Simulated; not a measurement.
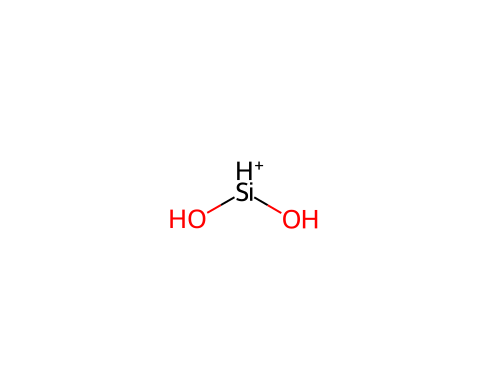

The picture comes from a calculation with the program.

A structural formula. Charge +1, singlet.

**Give its SMILES.**

O[SiH+]O

**Give the formula, hydrogens included.**

H3O2Si, charge +1.

**An optimisation with PBE0-D4/def2-TZVP gave a structure of which point group?**

C2v.

Time and hardware: the PBE0-D4/def2-TZVP relaxation behind this (6 atoms in its input) needed 11 s on 2 threads of Arm Neoverse V2. The host was shared with other jobs. The program was a development build.
